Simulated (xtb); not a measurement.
# C4H6N (SMILES C#C[C](C)N) at GFN0-xTB

Aim: the energy change on altering one bond length of C4H6N at GFN0-xTB, from 2 runs. 

The results are computed with xtb 6.7.1.

13 further runs of the same task are left out: 13 set aside as unsound or not needed.

## Step 1: Starting point

C4H6N has 11 atoms, charge 0, and is taken as a doublet. SMILES: `C#C[C](C)N`. The shape is that of a GFN2-xTB optimisation. This is one conformer, not always the lowest.

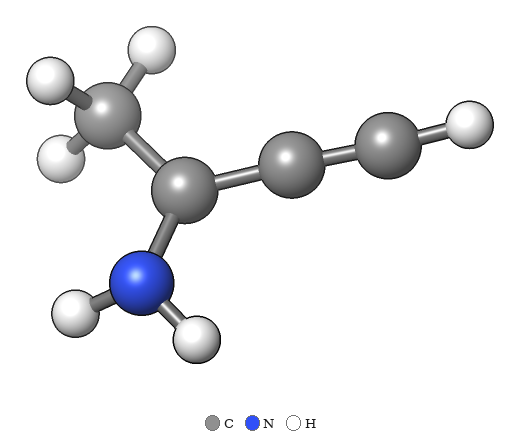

The structure, seen from a chosen angle (carbon grey, nitrogen blue, hydrogen white).

## Step 2: Energy and forces at GFN0-xTB

File struc.xyz:

```xyz
11
start
C     -1.04345     2.23813     0.11369
C     -0.46043     1.17178     0.06024
C      0.17257    -0.03470    -0.06833
C     -0.36329    -1.27892     0.55729
N      1.42124    -0.11278    -0.68343
H     -1.52779     3.15971     0.23103
H     -0.39555    -2.09510    -0.16839
H     -1.36675    -1.10612     0.93544
H      0.26968    -1.60102     1.38776
H      1.64207    -1.01126    -1.08856
H      1.65171     0.67029    -1.27675
```

Launch:

```bash
$ xtb struc.xyz --grad --gfn 0 --uhf 1 -P 1 > struc.out 2> xtb.err
```

Standard output, cut to the lines that bear on the results:

```text
* xtb version 6.7.1
[...]
          :  # basis functions                  32          :
[...]
          :  # electrons                        27          :
[...]
 Zeroth order Hamiltonian       ...        0 min,  0.000 sec ( 11.109%)
[...]
         ::                     SUMMARY                     ::
         :::::::::::::::::::::::::::::::::::::::::::::::::::::
         :: total energy             -14.610608112439 Eh    ::
         :: gradient norm              0.016940115337 Eh/a0 ::
         :: HOMO-LUMO gap              2.908231918171 eV    ::
         ::.................................................::
         :: H0 energy                -14.807670244306 Eh    ::
         :: repulsion energy           0.291378148664 Eh    ::
         :: electrostat energy        -0.078961115502 Eh    ::
         :: -> Gsolv                   0.000000000000 Eh    ::
         ::    -> Gsasa                0.000000000000 Eh    ::
         ::    -> Gshift               0.000000000000 Eh    ::
         :: dispersion energy         -0.002609779018 Eh    ::
         :: short-range corr.         -0.012745122277 Eh    ::
         :: add. restraining           0.000000000000 Eh    ::
         :: total charge              -0.000000000000 e     ::
         :::::::::::::::::::::::::::::::::::::::::::::::::::::
[...]
        14        1.0000           -0.3334408              -9.0734 (HOMO)
        15                         -0.2265652              -6.1652 (LUMO)
[...]
     #   Z          covCN         q      C6AA      α(0)
     1   6 C        1.910    -0.256    39.462    10.133
     2   6 C        1.972    -0.048    32.922     9.255
     3   6 C        2.868     0.428    20.931     7.476
     4   6 C        3.757    -0.411    33.068     8.297
     5   7 N        2.638    -1.140    58.378    11.439
     6   1 H        0.928     0.180     1.204     1.716
     7   1 H        0.924     0.140     1.458     1.888
     8   1 H        0.925     0.138     1.475     1.899
     9   1 H        0.924     0.162     1.311     1.790
    10   1 H        0.860     0.396     0.486     1.092
    11   1 H        0.860     0.411     0.459     1.062
[...]
     #   Z sym  total        # sym  WBO       # sym  WBO       # sym  WBO
 ---------------------------------------------------------------------------
     1   6 C    3.867 --     2 C    2.604     6 H    0.968     3 C    0.165
     2   6 C    3.958 --     1 C    2.604     3 C    1.300
     3   6 C    3.712 --     2 C    1.300     5 N    1.204     4 C    1.016
                             1 C    0.165
     4   6 C    3.978 --     3 C    1.016     8 H    0.978     7 H    0.967
                             9 H    0.961
     5   7 N    3.265 --     3 C    1.204    11 H    0.965    10 H    0.963
     6   1 H    0.985 --     1 C    0.968
     7   1 H    0.984 --     4 C    0.967
     8   1 H    0.982 --     4 C    0.978
     9   1 H    0.988 --     4 C    0.961
    10   1 H    0.973 --     5 N    0.963
    11   1 H    0.976 --     5 N    0.965
[...]
          | TOTAL ENERGY              -14.610608112439 Eh   |
          | GRADIENT NORM               0.016940115337 Eh/α |
          | HOMO-LUMO GAP               2.908231918171 eV   |
           -------------------------------------------------
[...]
```

Standard error:

```text
normal termination of xtb
```

It took 0.042 s on 1 thread of Intel Xeon Platinum 8259CL at 2.50GHz (Skylake/Cascade Lake), shared host.

## Step 3: The distorted shape, same level

File xcontrol:

```
$chrg 0
$spin 1
$end
```

File coord:

```
$coord
     -2.320239750886      3.045673484785      1.111775011997  c
     -1.218491625706      1.030564031791      1.010769150635  c
     -0.022294988818     -1.249352743048      0.767807062792  c
     -1.034923629960     -3.600587781830      1.950057520881  c
      2.337349331218     -1.396902558858     -0.394563476465  n
     -3.235509702087      4.787207286718      1.333515475460  h
     -1.095886194741     -5.142944450227      0.578721066762  h
     -2.931188206977     -3.274043107494      2.664657454908  h
      0.161216315144     -4.209268566572      3.519418375599  h
      2.754657551319     -3.094783687312     -1.160148221335  h
      3.121279537306      1.266664524075     -2.412707829616  h
$end
```

Launch:

```bash
$ xtb coord --input xcontrol --grad --gfn 0 > out.txt
```

Standard output, cut to the lines that bear on the results:

```text
* xtb version 6.7.1
[...]
          :  # basis functions                  32          :
[...]
          :  # electrons                        27          :
[...]
 Zeroth order Hamiltonian       ...        0 min,  0.000 sec ( 11.357%)
[...]
         ::                     SUMMARY                     ::
         :::::::::::::::::::::::::::::::::::::::::::::::::::::
         :: total energy             -14.542091084366 Eh    ::
         :: gradient norm              0.132499783017 Eh/a0 ::
         :: HOMO-LUMO gap              1.370798261316 eV    ::
         ::.................................................::
         :: H0 energy                -14.713322096277 Eh    ::
         :: repulsion energy           0.270347543653 Eh    ::
         :: electrostat energy        -0.083525525119 Eh    ::
         :: -> Gsolv                   0.000000000000 Eh    ::
         ::    -> Gsasa                0.000000000000 Eh    ::
         ::    -> Gshift               0.000000000000 Eh    ::
         :: dispersion energy         -0.002777989920 Eh    ::
         :: short-range corr.         -0.012813016703 Eh    ::
         :: add. restraining           0.000000000000 Eh    ::
         :: total charge              -0.000000000000 e     ::
         :::::::::::::::::::::::::::::::::::::::::::::::::::::
[...]
        14        1.0000           -0.3799412             -10.3387 (HOMO)
        15                         -0.3295653              -8.9679 (LUMO)
[...]
     #   Z          covCN         q      C6AA      α(0)
     1   6 c        1.910    -0.250    39.235    10.104
     2   6 c        1.972    -0.034    32.527     9.199
     3   6 c        2.868     0.484    20.056     7.318
     4   6 c        3.757    -0.459    34.535     8.479
     5   7 n        1.778    -1.005    55.572    11.080
     6   1 h        0.928     0.184     1.186     1.703
     7   1 h        0.924     0.150     1.391     1.845
     8   1 h        0.925     0.149     1.400     1.850
     9   1 h        0.924     0.172     1.253     1.751
    10   1 h        0.860     0.426     0.435     1.033
    11   1 h        0.000     0.184     2.951     3.141
[...]
          | TOTAL ENERGY              -14.542091084366 Eh   |
          | GRADIENT NORM               0.132499783017 Eh/α |
          | HOMO-LUMO GAP               1.370798261316 eV   |
           -------------------------------------------------
[...]
```

Standard error:

```text
normal termination of xtb
```

Run time: 0.042 s. Hardware: 1 thread of Intel Xeon Platinum 8259CL at 2.50GHz (Skylake/Cascade Lake), shared host.

## Step 4: Outcome

At GFN0-xTB:

```
                                                          quantity         value
                                         first shape: total energy  -14.61061 Eh
                                        first shape: dipole moment        2.96 D
                          first shape: HOMO energy (partly filled)      -9.07 eV
                                          first shape: LUMO energy      -6.17 eV
                                    first shape: dispersion energy  -6.85 kJ/mol
                             first shape: largest force on an atom    0.486 eV/Å
                       first shape: mean polarisability (D4 model)    56.0 bohr³
                                     distorted shape: total energy  -14.54209 Eh
                                    distorted shape: dipole moment        8.16 D
                      distorted shape: HOMO energy (partly filled)     -10.34 eV
                                      distorted shape: LUMO energy      -8.97 eV
                                distorted shape: dispersion energy  -7.29 kJ/mol
                         distorted shape: largest force on an atom    4.677 eV/Å
                   distorted shape: mean polarisability (D4 model)    57.5 bohr³
energy change with the N5–H11 bond stretched from 1.009 to 1.816 Å      1.864 eV
```

In words: With the N5–H11 bond stretched from 1.009 to 1.816 Å the energy rises by 1.86 eV (180 kJ/mol). The first shape isn't relaxed at this level, so the change isn't measured from a minimum. The largest force (first shape) is 0.49 eV/Å: the shape isn't a stationary point for this species at this level.
